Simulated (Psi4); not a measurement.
## Run report: C$_{3}$H$_{6}$O$_{2}$, single-point calculation

C$_{3}$H$_{6}$O$_{2}$, computed with HF/def2-TZVPP, RHF (Psi4 1.11).

The geometry comes from this level: PBE0-D4/def2-TZVP.

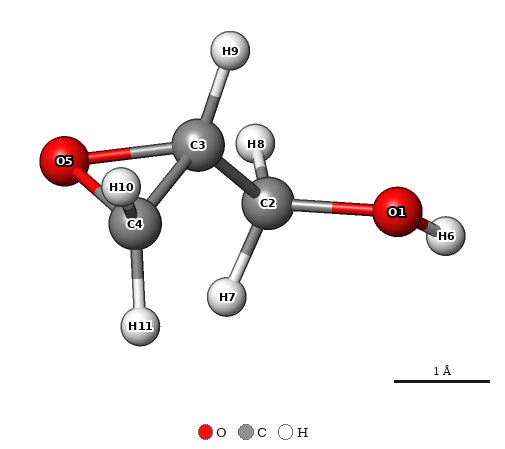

**Figure 1.** The structure as given in the input (ball-and-stick view, seen at a tilt; atoms are numbered from 1 in the order of the input).

**Input file (calc.inp)**
```
memory 1600 MB

molecule m {
  0 1
  O     -1.768800     0.140800    -0.697900
  C     -0.917600    -0.298900     0.338700
  C      0.336100     0.517700     0.274600
  C      1.510600     0.042200    -0.443700
  O      1.446200    -0.015200     0.973800
  H     -2.628900    -0.268100    -0.583400
  H     -0.652800    -1.359600     0.233600
  H     -1.384400    -0.163200     1.324000
  H      0.196400     1.591900     0.385000
  H      2.221400     0.758500    -0.846900
  H      1.467100    -0.919200    -0.949800
  units angstrom
  symmetry c1
}

set globals {
  basis                   def2-TZVPP
  scf_type                df
  diis                    false
  scf_initial_accelerator none
  maxiter                 80
}

e, wfn = energy("hf", return_wfn=True)
```

Command:
```bash
psi4 -i calc.inp -o calc.out -n 1
```

**What the program printed**
```
Psi4 1.11 release

   => Loading Basis Set <=

    Name: DEF2-TZVPP
    Role: ORBITAL
    Keyword: BASIS

         ---------------------------------------------------------
                                   SCF
                              RHF Reference
                        1 Threads,   1525 MiB Core
         ---------------------------------------------------------

  ==> Geometry <==

    Molecular point group: c1
    Full point group: C1

    Geometry (in Angstrom), charge = 0, multiplicity = 1:

       Center              X                  Y                   Z               Mass
    ------------   -----------------  -----------------  -----------------  -----------------
         O           -1.839061398030     0.076258475521    -0.779039043837    15.994914619570
         C           -0.987861398030    -0.363441524479     0.257560956163    12.000000000000
         C            0.265838601970     0.453158475521     0.193460956163    12.000000000000
         C            1.440338601970    -0.022341524479    -0.524839043837    12.000000000000
         O            1.375938601970    -0.079741524479     0.892660956163    15.994914619570
         H           -2.699161398030    -0.332641524479    -0.664539043837     1.007825032230
         H           -0.723061398030    -1.424141524479     0.152460956163     1.007825032230
         H           -1.454661398030    -0.227741524479     1.242860956163     1.007825032230
         H            0.126138601970     1.527358475521     0.303860956163     1.007825032230
         H            2.151138601970     0.693958475521    -0.928039043837     1.007825032230
         H            1.396838601970    -0.983741524479    -1.030939043837     1.007825032230

  Running in c1 symmetry.

  Rotational constants: A =      0.48712  B =      0.10875  C =      0.09916 [cm^-1]
  Rotational constants: A =  14603.54013  B =   3260.38138  C =   2972.66205 [MHz]
  Nuclear repulsion =  181.275732882728619

  Charge       = 0
  Multiplicity = 1
  Electrons    = 40
  Nalpha       = 20
  Nbeta        = 20

  ==> Algorithm <==

  SCF Algorithm Type is DF.
  DIIS disabled.
  MOM disabled.
  Fractional occupation disabled.
  Guess Type is SAD.
  Energy threshold   = 1.00e-06
  Density threshold  = 1.00e-06
  Integral threshold = 1.00e-12

  ==> Primary Basis <==

  Basis Set: DEF2-TZVPP
    Blend: DEF2-TZVPP
    Number of shells: 91
    Number of basis functions: 239
    Number of Cartesian functions: 270
    Spherical Harmonics?: true
    Max angular momentum: 3

   => Loading Basis Set <=

    Name: (DEF2-TZVPP AUX)
    Role: JKFIT
    Keyword: DF_BASIS_SCF

  ==> Integral Setup <==

  DFHelper Memory: AOs need 0.213 GiB; user supplied 1.118 GiB.
  SCF_SUBTYPE=INCORE selected. In-core MEM_DF algorithm will be used.
  Using in-core AOs.

  ==> MemDFJK: Density-Fitted J/K Matrices <==

    J tasked:                   Yes
    K tasked:                   Yes
    wK tasked:                   No
    Memory [MiB]:              1144
    Algorithm:                 Core
    Schwarz Cutoff:           1E-12
    Mask sparsity (%):       3.9005
    Fitting Condition:        1E-10

   => Auxiliary Basis Set <=

  Basis Set: (DEF2-TZVPP AUX)
    Blend: DEF2-UNIVERSAL-JKFIT
    Number of shells: 161
    Number of basis functions: 487
    Number of Cartesian functions: 573
    Spherical Harmonics?: true
    Max angular momentum: 4

  Minimum eigenvalue in the overlap matrix is 1.9180931954E-04.
  Reciprocal condition number of the overlap matrix is 2.1337462647E-05.
    Using symmetric orthogonalization.

  ==> Pre-Iterations <==

  SCF Guess: Superposition of Atomic Densities via on-the-fly atomic UHF (no occupation information).

   -------------------------
    Irrep   Nso     Nmo
   -------------------------
     A        239     239
   -------------------------
    Total     239     239
   -------------------------

  ==> Iterations <==

                           Total Energy        Delta E     RMS |[F,P]|

   @DF-RHF iter SAD:  -266.28896879353243   -2.66289e+02   0.00000e+00
   @DF-RHF iter   1:  -266.74936317706170   -4.60394e-01   2.05248e-03
   @DF-RHF iter   2:  -266.84875984513155   -9.93967e-02   1.08717e-03
   @DF-RHF iter   3:  -266.86511444868910   -1.63546e-02   6.81869e-04
   @DF-RHF iter   4:  -266.87005199890939   -4.93755e-03   4.44646e-04
   @DF-RHF iter   5:  -266.87199786416636   -1.94587e-03   3.02021e-04
   @DF-RHF iter   6:  -266.87283976027953   -8.41896e-04   2.06340e-04
   @DF-RHF iter   7:  -266.87322719875414   -3.87438e-04   1.43933e-04
   @DF-RHF iter   8:  -266.87341030798291   -1.83109e-04   1.01118e-04
   @DF-RHF iter   9:  -266.87349953810474   -8.92301e-05   7.21442e-05
   @DF-RHF iter  10:  -266.87354389760668   -4.43595e-05   5.19602e-05
   @DF-RHF iter  11:  -266.87356653621379   -2.26386e-05   3.79223e-05
   @DF-RHF iter  12:  -266.87357833130102   -1.17951e-05   2.79466e-05
   @DF-RHF iter  13:  -266.87358462996218   -6.29866e-06   2.08212e-05
   @DF-RHF iter  14:  -266.87358806056790   -3.43061e-06   1.56391e-05
   @DF-RHF iter  15:  -266.87358996868915   -1.90812e-06   1.18422e-05
   @DF-RHF iter  16:  -266.87359104727790   -1.07859e-06   9.01976e-06
   @DF-RHF iter  17:  -266.87359166661082   -6.19333e-07   6.90736e-06
   @DF-RHF iter  18:  -266.87359202635548   -3.59745e-07   5.30982e-06
   @DF-RHF iter  19:  -266.87359223754106   -2.11186e-07   4.09555e-06
   @DF-RHF iter  20:  -266.87359236243287   -1.24892e-07   3.16624e-06
   @DF-RHF iter  21:  -266.87359243678139   -7.43485e-08   2.45271e-06
   @DF-RHF iter  22:  -266.87359248124039   -4.44590e-08   1.90252e-06
   @DF-RHF iter  23:  -266.87359250792957   -2.66892e-08   1.47745e-06
   @DF-RHF iter  24:  -266.87359252399114   -1.60616e-08   1.14823e-06
   @DF-RHF iter  25:  -266.87359253368010   -9.68896e-09   8.92952e-07
  Energy and wave function converged.

  ==> Post-Iterations <==

    Orbital Energies [Eh]
    ---------------------

    Doubly Occupied:

       1A    -20.568945     2A    -20.566038     3A    -11.284576
       4A    -11.283612     5A    -11.280304     6A     -1.421903
       7A     -1.372642     8A     -0.996941     9A     -0.909131
      10A     -0.816114    11A     -0.714081    12A     -0.702779
      13A     -0.658450    14A     -0.619843    15A     -0.565437
      16A     -0.546300    17A     -0.512093    18A     -0.469286
      19A     -0.449243    20A     -0.435005

    Virtual:

      21A      0.129572    22A      0.172369    23A      0.179583
      24A      0.185589    25A      0.209113    26A      0.229542
      27A      0.242871    28A      0.259639    29A      0.286698
      30A      0.307602    31A      0.329272    32A      0.382223
      33A      0.395357    34A      0.397527    35A      0.440839
      36A      0.466753    37A      0.477180    38A      0.511816
      39A      0.517127    40A      0.520019    41A      0.539503
      42A      0.561172    43A      0.588687    44A      0.606355
      45A      0.616673    46A      0.619456    47A      0.645992
      48A      0.670642    49A      0.674289    50A      0.698921
      51A      0.709021    52A      0.739414    53A      0.756543
      54A      0.817369    55A      0.846920    56A      0.880171
      57A      0.891334    58A      0.924549    59A      0.978993
      60A      0.985544    61A      1.012256    62A      1.036294
      63A      1.084479    64A      1.092572    65A      1.098989
      66A      1.138389    67A      1.173476    68A      1.191860
      69A      1.215845    70A      1.243947    71A      1.265268
      72A      1.298754    73A      1.302592    74A      1.333679
      75A      1.347687    76A      1.390371    77A      1.418733
      78A      1.433118    79A      1.455922    80A      1.467605
      81A      1.500546    82A      1.530095    83A      1.558968
      84A      1.591917    85A      1.652836    86A      1.661239
      87A      1.692217    88A      1.703658    89A      1.731954
      90A      1.759778    91A      1.827435    92A      1.848470
      93A      1.898184    94A      1.960617    95A      2.051299
      96A      2.105813    97A      2.143026    98A      2.145618
      99A      2.187227   100A      2.221602   101A      2.231873
     102A      2.263440   103A      2.298893   104A      2.322003
     105A      2.375756   106A      2.449188   107A      2.478935
     108A      2.513830   109A      2.568078   110A      2.721367
     111A      2.744028   112A      2.789389   113A      2.826920
     114A      2.884555   115A      2.901535   116A      2.948824
     117A      2.986804   118A      3.006978   119A      3.053669
     120A      3.061804   121A      3.069700   122A      3.103119
     123A      3.139492   124A      3.157362   125A      3.203386
     126A      3.212112   127A      3.228729   128A      3.241201
     129A      3.273173   130A      3.298589   131A      3.341624
     132A      3.352782   133A      3.374964   134A      3.388140
     135A      3.400980   136A      3.426436   137A      3.459050
     138A      3.486720   139A      3.516823   140A      3.537185
     141A      3.567584   142A      3.604093   143A      3.644716
     144A      3.660282   145A      3.678876   146A      3.717696
     147A      3.722769   148A      3.781095   149A      3.804587
     150A      3.824964   151A      3.855509   152A      3.880977
     153A      3.894973   154A      3.920746   155A      3.936275
     156A      3.989564   157A      4.014174   158A      4.034836
     159A      4.070546   160A      4.101647   161A      4.119724
     162A      4.156132   163A      4.164460   164A      4.203447
     165A      4.232545   166A      4.267727   167A      4.286262
     168A      4.310774   169A      4.333015   170A      4.347457
     171A      4.391423   172A      4.415101   173A      4.449664
     174A      4.477302   175A      4.489892   176A      4.535925
     177A      4.552856   178A      4.578676   179A      4.609808
     180A      4.663148   181A      4.722854   182A      4.772249
     183A      4.795730   184A      4.855463   185A      4.869320
     186A      4.902984   187A      4.936807   188A      4.956580
     189A      4.984533   190A      5.046096   191A      5.143018
     192A      5.174650   193A      5.186063   194A      5.212953
     195A      5.230916   196A      5.337061   197A      5.374649
     198A      5.417966   199A      5.432673   200A      5.456529
     201A      5.509286   202A      5.592290   203A      5.680073
     204A      5.755847   205A      5.766451   206A      5.808705
     207A      5.849918   208A      5.858779   209A      5.907008
     210A      5.938138   211A      6.038171   212A      6.087155
     213A      6.170815   214A      6.231364   215A      6.345514
     216A      6.433179   217A      6.481157   218A      6.511357
     219A      6.612023   220A      6.665821   221A      6.695656
     222A      7.012791   223A      7.139228   224A      7.200274
     225A      7.230047   226A      7.236052   227A      7.371333
     228A      7.401305   229A      7.460751   230A      7.532649
     231A      7.553189   232A      7.774746   233A      7.898279
     234A      7.934429   235A     24.142297   236A     24.389074
     237A     24.553783   238A     45.552974   239A     45.656388

    Final Occupation by Irrep:
              A
    DOCC [    20 ]
    NA   [    20 ]
    NB   [    20 ]

  @DF-RHF Final Energy:  -266.87359253368010

   => Energetics <=

    Nuclear Repulsion Energy =            181.2757328827286187
    One-Electron Energy =                -723.9532033898076406
    Two-Electron Energy =                 275.8038779733989827
    Total Energy =                       -266.8735925336800960

Computation Completed

Properties will be evaluated at   0.000000,   0.000000,   0.000000 [a0]

Properties computed using the SCF density matrix

 Multipole Moments:

 ------------------------------------------------------------------------------------
     Multipole            Electronic (a.u.)      Nuclear  (a.u.)        Total (a.u.)
 ------------------------------------------------------------------------------------

 L = 1.  Multiply by 2.5417464519 to convert [e a0] to [Debye]
 Dipole X            :          0.5262100           -1.1297840           -0.6035739
 Dipole Y            :          0.4740057           -0.7002588           -0.2262530
 Dipole Z            :          0.6132511           -0.8659892           -0.2527381
 Magnitude           :                                                    0.6923644

 ------------------------------------------------------------------------------------

	total time  =          6 seconds =       0.10 minutes

    Psi4 run time: 0:00:06.33
```

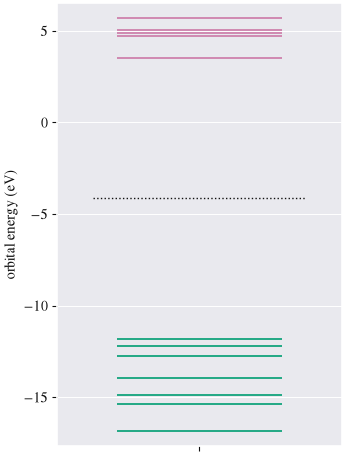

**Figure 2.** Orbital energies near the frontier; the dotted line parts filled from empty levels, and levels within 0.02 eV of each other stand side by side. Highest filled −11.84 eV, lowest empty 3.53 eV, 15.37 eV apart.

**Results in brief**

| quantity | value |
| --- | --- |
| outcome | converged |
| total energy | −266.873593 hartree |
| basis functions | 239 |
| HOMO | −11.84 eV |
| LUMO | 3.53 eV |
| dipole moment | 1.76 D |
| hardware | 1 thread of AMD EPYC (Zen 3), 192 GiB of memory available, shared host |
| wall time | 7.5 s |
| peak memory | 0.46 GiB |
